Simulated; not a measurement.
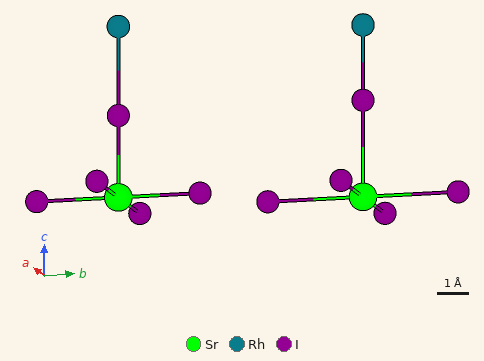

Two geometries of crystalline SrRhI5 (built on the AlCrF5-71 type type), drawn at one scale. One is the start of a relaxation, the other its converged end. A ball-and-stick model of the atoms within 4.2 Å of the atom that moves most (axes of the conventional cell (2 times the calculation's cell)), seen from a free direction. Lengths and directions refer to the drawn axes.

Level of theory: DFT, PBEsol, plane waves, PAW. Settings: plane-wave cutoff 420 eV; k-point mesh 4 × 4 × 4; occupations fermi dirac; smearing width 0.03 eV; no spin polarisation; cell and atoms relaxed; force threshold 0.01 eV/Å; at most 120 steps.

**Which one is relaxed?**

The right one is the relaxed one. After 7 accepted moves (8 points after the start) the energy has fallen by 3.211 eV per cell of the calculation. The largest force component goes from 3.9 to 0.0059 eV/Å. The pressure goes from 2.64 to 0.00 GPa. At 1 point the geometry stayed and the basis and grid were re-selected for the new cell (energy shift of 1.7 meV per cell of the calculation at most each time). The largest moves relative to the cell, 0.48 Å, are those of I atoms. Sr and Rh stay in place. The volume changes by +5.3 %, with a 5.554 → 5.688 Å (+2.4 %), b 9.553 → 9.770 Å (+2.3 %), c 11.508 → 11.573 Å (+0.6 %). Among the contacts that change: I–I 3.978 → 3.274 Å, I–Sr 2.755 → 3.253 Å, I–Rh 2.999 → 2.534 Å, I–Sr 2.788 → 3.248 Å. The space group stays Immm (No. 71). The run took 78 s on 4 threads of Arm Neoverse V1, on a shared host, peak memory 1 GiB.
